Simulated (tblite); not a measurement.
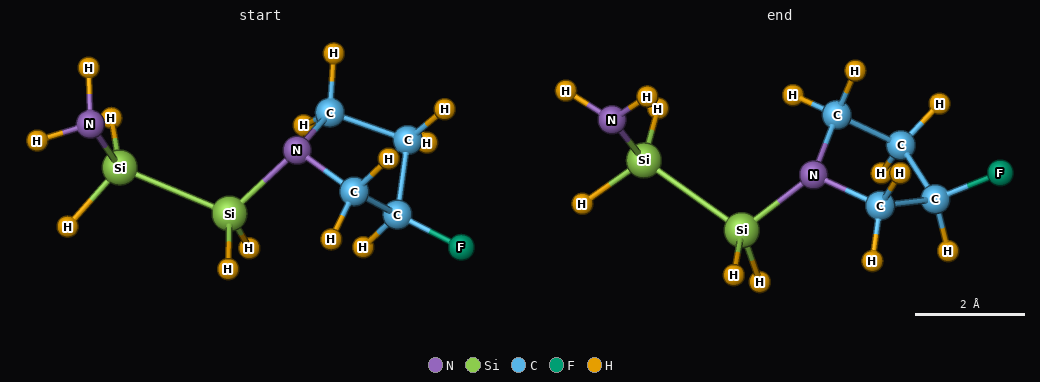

The structure of C4H13FN2Si2 before (left) and after (right) a relaxation, at one scale.

Style: ball-and-stick. Shown at a tilt.

Computed with GFN2-xTB geometry optimisation, gas phase (tblite). 

### Summarise the run.

After 174 geometry steps the energy has fallen by 24.7 kcal/mol. The atom that moves furthest after the best rigid fit is the F atom (1.43 Å). By element the largest moves are F 1.43 Å, H 1.35 Å, C 0.58 Å, N 0.47 Å, Si 0.37 Å. Some distances before and after: N–Si 1.814 → 1.723 Å, Si–Si 2.205 → 2.294 Å, H–N 1.050 → 1.007 Å, N–Si 1.772 → 1.730 Å. Among the angles between lasting bonds that change: Si–N–C 106.4° → 120.6°, Si–N–H 108.1° → 119.7°, Si–Si–H 107.7° → 116.5°. Among other motions, torsion angles change about C–C by about 65°, C–C by about 65°, N–Si by about 50°. The run took 1.8 s on 1 thread of Arm Neoverse V1 (shared host).
